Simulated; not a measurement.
**C2H8GaN: density, localisation and related maps**

Input

```
crystal:
  periodic: [false, false, false]
  atoms:
    - {symbol: Ga, position_ang: [-0.300268, -0.574736, -0.390546]}
    - {symbol: C, position_ang: [0.518082, 0.531775, 1.427152]}
    - {symbol: N, position_ang: [-0.508365, -1.849206, 0.798476]}
    - {symbol: H, position_ang: [0.046364, -0.740039, 1.433974]}
    - {symbol: C, position_ang: [-0.239105, 0.546533, -1.976937]}
    - {symbol: H, position_ang: [1.493754, 0.775874, 0.996244]}
    - {symbol: H, position_ang: [-0.148104, 1.395742, 1.337986]}
    - {symbol: H, position_ang: [0.691312, 0.403448, 2.501614]}
    - {symbol: H, position_ang: [-0.876565, -2.788611, 0.712965]}
    - {symbol: H, position_ang: [-0.871112, 1.424926, -1.834925]}
    - {symbol: H, position_ang: [-0.590649, -0.004913, -2.849974]}
    - {symbol: H, position_ang: [0.784656, 0.879106, -2.155828]}
basis:
  gaussian: {orbitals: def2-TZVPP}
hamiltonian: {xc: pbe0, dispersion: d4}
output: {orbitals: {seedname: orbitals}}
```

Run with:

```sh
dft run in.yaml --threads 8 --pin off --events-out ev --progress --plain --max-ram 19148MiB
```

A transition-state structure; geometry: PBE0-D4/def2-TZVP.

The calculation used RKS PBE0-D4/def2-TZVPP.

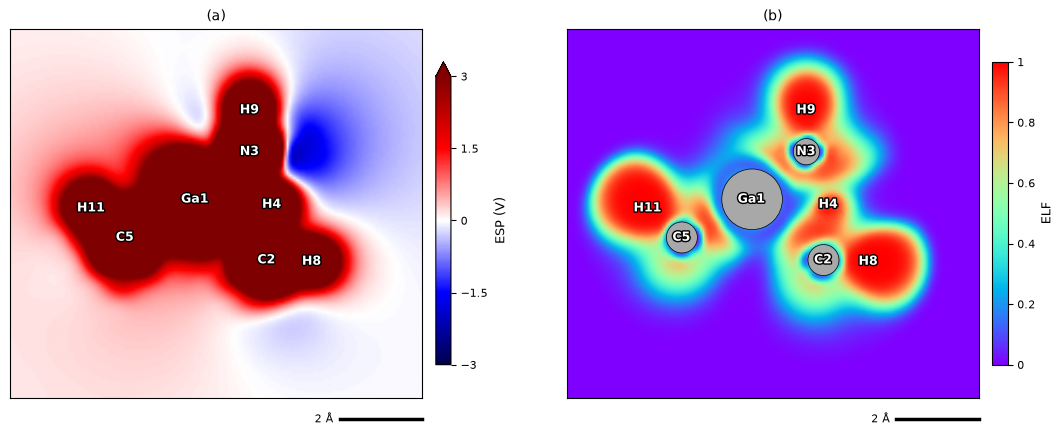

Figure 1. (a) electrostatic potential; (b) ELF on the plane of atoms C2, Ga1 and H4. Grey discs cover the atomic cores in the ELF map.

**Describe what can be read from this map.**

- The section cuts through Ga, C, N and H sites.
- Ga–N (1.76 Å): the ELF peaks at about 0.80 in the valence shell of N, 0.6 Å from its nucleus, and is about 0.30 at the midpoint.
- C–Ga (1.94 Å): the ELF peaks at about 0.90 in the valence shell of C, 0.7 Å from its nucleus, and is about 0.55 at the midpoint.
- N–H (1.01 Å): the ELF climbs to about 1 towards the hydrogen, as it does in any bond to H: a covalent bond by its length.
- C–H (1.09 Å): the ELF climbs to about 1 towards the hydrogen (a covalent bond by its length).
- Ga–H (1.86 Å): the ELF climbs to about 0.90 towards the hydrogen.
- The ELF also peaks beside N3, away from the bonds: lone-pair regions.
- In this plane, outside the dense part of the molecule, the potential is most negative (−2.0 V) near N3.

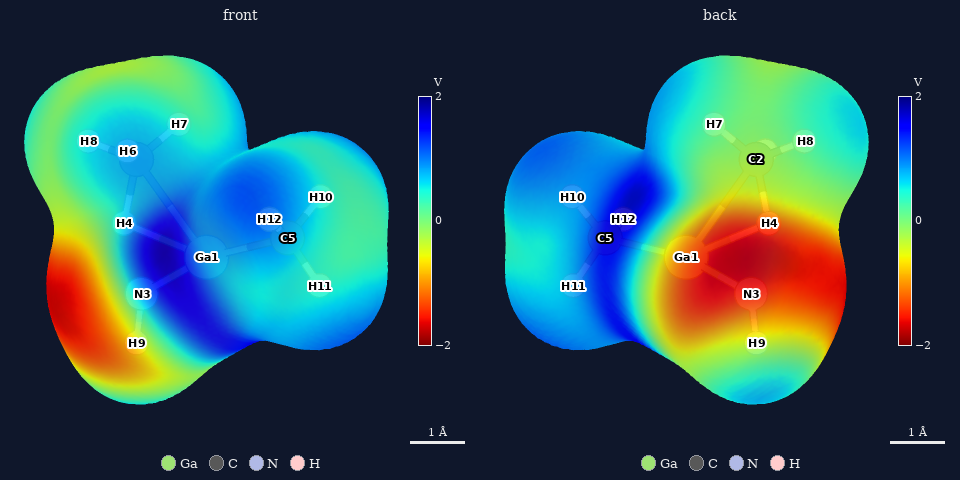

Figure 2. The molecular electrostatic potential painted on the density surface at 0.002 e/bohr³, seen from the front and from behind; the colour scale runs from red (negative) to blue (positive).

**Which sites attract a positive test charge, and which a negative one?**

A positive charge is drawn to the negative regions and a negative charge to the positive ones. The most negative region (about −1.7 V, or −39 kcal/mol for a unit charge) lies over N3, the most positive (about +1.7 V, or +39 kcal/mol for a unit charge) over Ga1. N3 is a likely acceptor of a hydrogen bond.

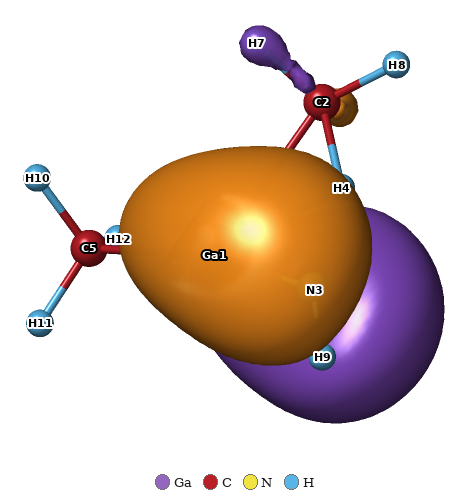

Figure 3. The HOMO at ±0.08 Å⁻³ᐟ² (orange and purple are the two phases), seen at an oblique angle.

**Where does this orbital lie, and at what energy?**

It lies mainly on N3 (about 70 %) and Ga1 (about 20 %). Its energy is −6.26 eV.

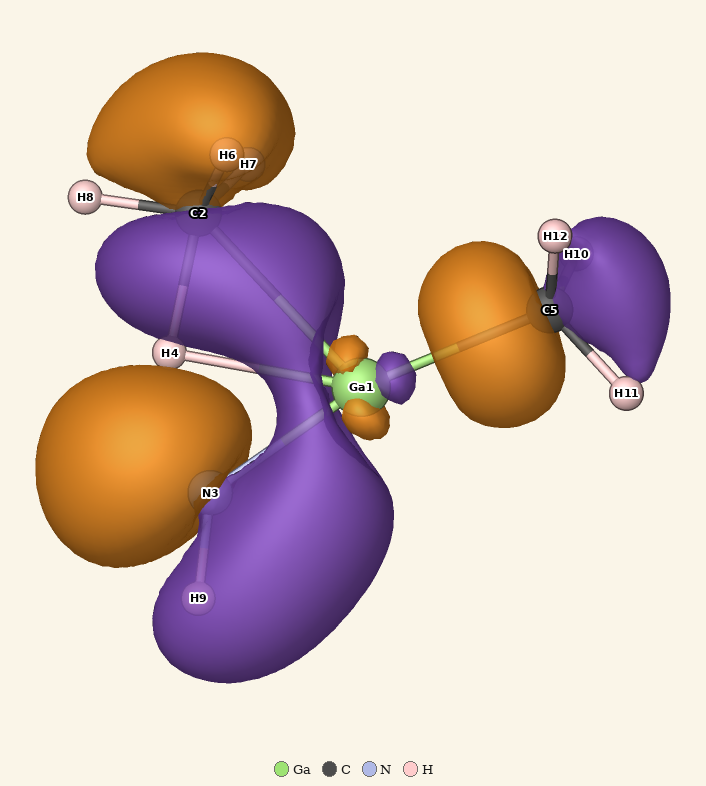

Figure 4. The HOMO−1 at ±0.08 Å⁻³ᐟ² (orange and purple are the two phases), seen across its widest extent.

**Describe this orbital and give its energy.**

It lies mainly on N3 (about 45 %), C2 (about 20 %), Ga1 (about 10 %) and C5 (about 5 %). Its energy is −6.51 eV.

Cost: the PBE0-D4/def2-TZVPP run behind this (12 atoms in its input) took 1.8 s of wall time on 8 threads of AMD EPYC 7R43. The host was shared with other jobs. The program was a development build.
